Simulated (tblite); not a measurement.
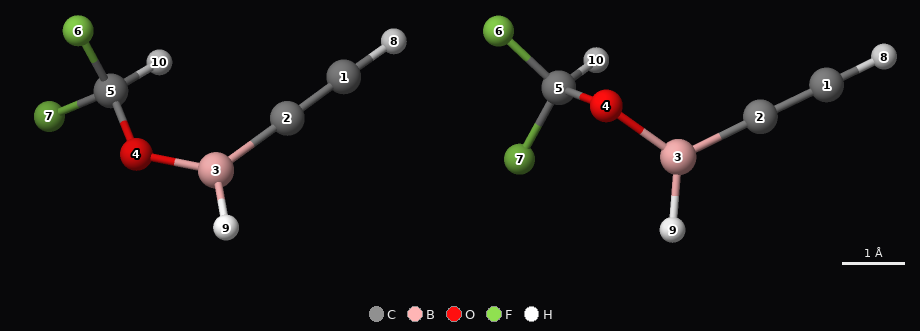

Two geometries of C₃H₃BF₂O, drawn at one scale. One is the start of a relaxation, the other its converged end. The picture is a ball-and-stick view, seen at a tilt.

Theory: GFN2-xTB geometry optimisation, gas phase (tblite 0.8.0). 

Question: Which geometry has the lower energy?

Answer: The left one is the relaxed one. The largest move after the best rigid fit is that of O4, 0.94 Å. Largest moves by element: O 0.94 Å, H 0.89 Å, F 0.85 Å, C 0.41 Å, B 0.29 Å. Among the contacts that change: B3–O4 1.477 → 1.350 Å, O4–C5 1.400 → 1.345 Å, C5–F7 1.399 → 1.348 Å, C5–F6 1.382 → 1.353 Å. Bond angles that change, for instance: B3–O4–C5 110.3° → 124.7°, O4–B3–H9 119.5° → 115.0°, O4–C5–H10 112.5° → 115.1°. Groups turn about B3–O4 by about 90°, O4–C5 by about 70°. After 66 geometry steps the energy has fallen by 0.931 eV.

Cost: the GFN2-xTB geometry optimisation behind this (10 atoms in its input) took 0.45 s of wall time on one thread of Arm Neoverse N1, with a peak memory of 0.18 GiB. The host was shared, so the time is rough.
